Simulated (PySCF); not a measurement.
```yaml
atoms:
  - { symbol: N, position_ang: [-1.8256, -2.5246, -0.1747] }
  - { symbol: C, position_ang: [-2.2556, -1.4690, -0.0526] }
  - { symbol: Si, position_ang: [-2.8836, 0.2780, 0.1568] }
  - { symbol: N, position_ang: [-1.4854, 1.2632, -0.0229] }
  - { symbol: Si, position_ang: [0.1765, 0.8975, -0.4563] }
  - { symbol: As, position_ang: [0.9116, -0.9851, 0.6694] }
  - { symbol: Si, position_ang: [3.1735, -0.5124, 0.4372] }
  - { symbol: H, position_ang: [-3.4321, 0.3897, 1.5122] }
  - { symbol: H, position_ang: [-3.8755, 0.5025, -0.8998] }
  - { symbol: H, position_ang: [-1.6891, 2.2495, -0.0346] }
  - { symbol: H, position_ang: [0.2398, 0.8374, -1.9310] }
  - { symbol: H, position_ang: [0.8737, 2.1383, -0.0673] }
  - { symbol: H, position_ang: [0.9167, -1.8329, -0.5674] }
  - { symbol: H, position_ang: [3.5650, 0.0396, -0.8695] }
  - { symbol: H, position_ang: [3.6067, 0.4642, 1.4462] }
  - { symbol: H, position_ang: [3.9757, -1.7270, 0.6453] }
```

Geometry: GFN2-xTB.

The calculation used PySCF 2.14.0, CAM-B3LYP/def2-SVPD, SCF density, gas phase.

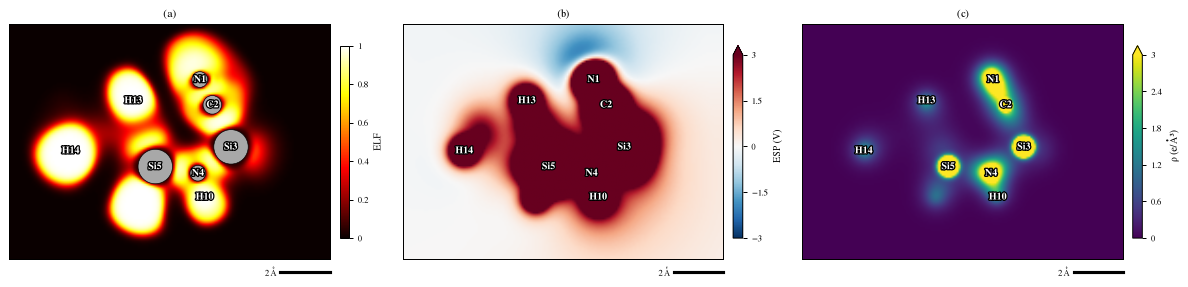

CH₉AsN₂Si₃. (a) ELF; (b) molecular electrostatic potential; (c) electron density on the plane of atoms C2, Si3 and N4. Grey discs cover the atomic cores in the ELF map.

Question: Describe what can be read from this map.

Answer:
- The section cuts through N, C, Si and H sites.
- C–N (1.15 Å): ρ is about 3.7 e/Å³ halfway; the ELF peaks at about 0.90 between the atoms; a multiple bond.
- Si–N (1.72 Å): ρ at the midpoint is about 1.1 e/Å³; the ELF peaks at about 0.90 between the atoms (a shared but strongly polarised pair).
- C–Si (1.87 Å): ρ at the midpoint is about 0.9 e/Å³; the ELF peaks at about 1 between the atoms (localised, covalent bonding).
- N–H (1.01 Å): the density is about 2.8 e/Å³ at the midpoint; the ELF climbs to about 1 towards the hydrogen, as it does in any bond to H (a covalent bond by its length).
- The ELF also peaks beside N1, away from the bonds: lone-pair regions.
- Outside the dense part of the molecule the potential is most negative (−1.9 V) near N1.

Cost: the TDDFT CAM-B3LYP/def2-SVPD run behind this (16 atoms in its input) took 2.1 min of wall time on one thread of Arm Neoverse V1, with a peak memory of 1.2 GiB. The host was shared with other jobs.
